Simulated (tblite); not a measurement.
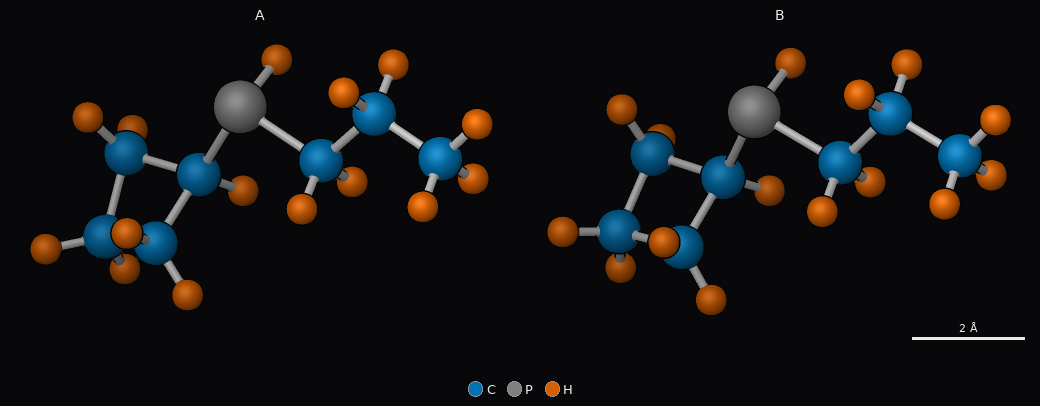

Two geometries of C7H15P, drawn at one scale. One is the start of a relaxation, the other its converged end. The picture is a ball-and-stick view, seen at a tilt.

Method: tblite 0.8.0, GFN2-xTB geometry optimisation, gas phase. 

> Which one is relaxed?

Structure B is the relaxed one. Over 83 geometry steps the energy falls by 0.202 eV. The atom that moves furthest after the best rigid fit is an H atom (0.48 Å). By element the largest moves are H 0.48 Å, C 0.20 Å, P 0.16 Å. Near-neighbour distances that change, for instance: C–P 1.835 → 1.862 Å, C–H 1.116 → 1.093 Å, C–C 1.506 → 1.524 Å, C–C 1.555 → 1.541 Å. Bond angles that change, for instance: C–P–H 99.7° → 94.7°, P–C–C 119.4° → 115.3°, P–C–H 107.2° → 110.2°. Cost: 0.67 s on 1 thread of Arm Neoverse V1, with other jobs on the host.
